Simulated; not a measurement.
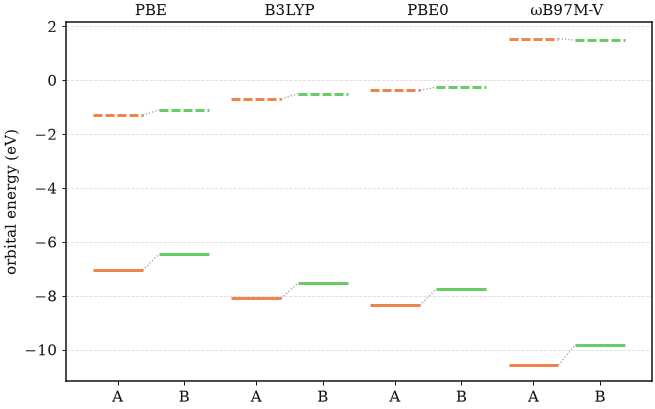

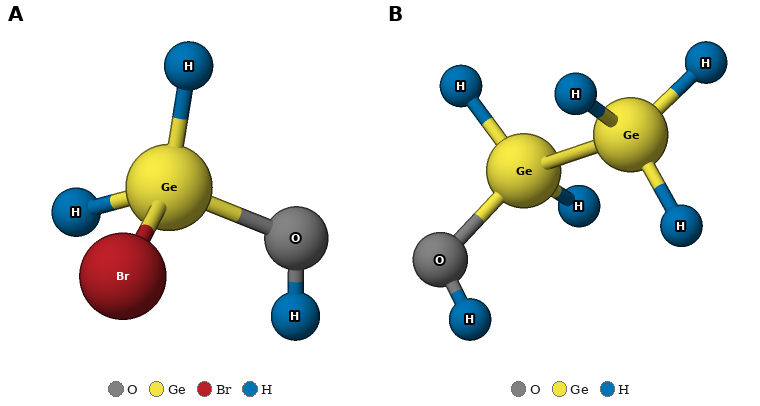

One change: A, GeH₃OBr (SMILES [OH][GeH2][Br]), becomes B, Ge₂H₆O (SMILES [OH][GeH2][GeH3]). Br on Ge is replaced by GeH₃. HOMO (solid) and LUMO (dashed) computed in def2-TZVPP at PBE0-D4/def2-TZVP geometries, both minima by their frequencies, gas phase. Empty levels above zero depend strongly on the basis.

> What does the change do to HOMO and LUMO?

PBE: the HOMO rises by 0.61 eV, the LUMO rises by 0.21 eV, and the separation goes from 5.75 to 5.35 eV. B3LYP: the HOMO rises by 0.57 eV, the LUMO rises by 0.18 eV, and the separation goes from 7.41 to 7.02 eV. PBE0: the HOMO rises by 0.62 eV, the LUMO rises by 0.12 eV, and the separation goes from 7.98 to 7.48 eV. ωB97M-V: the HOMO rises by 0.75 eV, the LUMO falls by 0.06 eV, and the separation goes from 12.12 to 11.32 eV.

> Do the functionals agree on the effect?

Not on every direction; the HOMO shift lies between 0.57 and 0.75 eV and the LUMO shift between −0.06 and 0.21 eV, while the separations themselves differ by up to 6.4 eV between functionals.
